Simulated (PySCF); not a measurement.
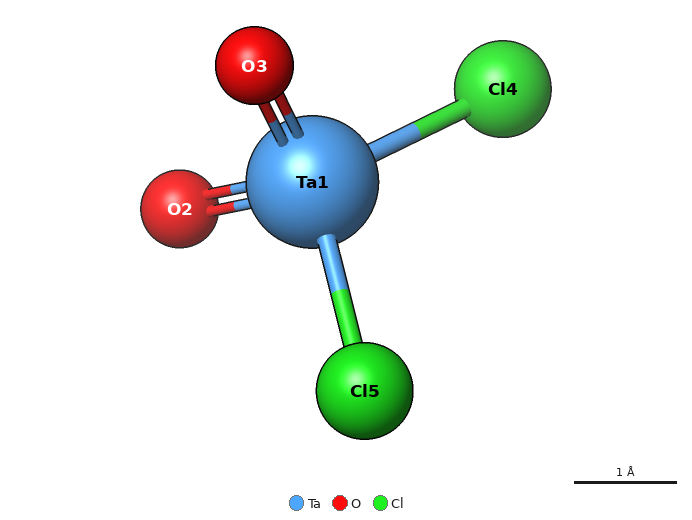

Numbered structure. State: charge −1, singlet. The computed structure is the end point of a PBE0-D3(BJ)/def2-SVP optimisation. No frequency run is at hand to confirm it as a minimum.

Estimate the angles O2–Ta1–O3, O2–Ta1–Cl4, Cl4–Ta1–Cl5.

```json
{"angle": "O2–Ta1–O3", "degrees": "107.0"}
{"angle": "O2–Ta1–Cl4", "degrees": "109.7"}
{"angle": "Cl4–Ta1–Cl5", "degrees": "112.3"}
```

Timing: the PBE0-D3(BJ)/def2-SVP geometry optimisation behind this (5 atoms in its input) needed 61 s of wall time on one thread (processor not recorded).
